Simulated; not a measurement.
# Relaxation around a P vacancy in InP

A P vacancy in InP, a crystal with space group F4̄3m: charge state +2, in a supercell of 23 atoms whose total spin moment was set to 1 μB. The atoms were relaxed with r²SCAN.

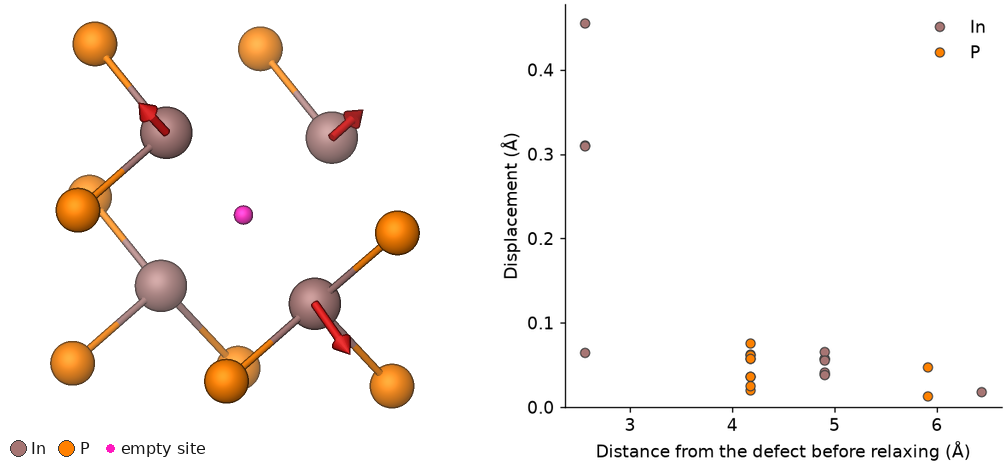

Left: the surroundings of the defect before relaxing, with arrows 3 times as long as the displacements. Right: how far each atom moves.

The nearest neighbours of the empty site are four In. Their distance from it grows from 2.56 to 2.84 Å on average. They don't all do so alike: afterwards they lie between 2.62 and 3.01 Å away. The largest displacement is 0.46 Å; beyond 4.2 Å, half the shortest distance between a defect and its periodic image, no atom moves by more than 0.07 Å.

Cost of the run (relaxation of atoms, r2SCAN, spin-polarised, In12P11, 23 atoms, charge +2, k-mesh 2×2×2, cutoff 500 eV): 5.7 min of wall time on 4 threads of Intel Xeon Platinum 8259CL at 2.50GHz (Skylake/Cascade Lake), shared host.
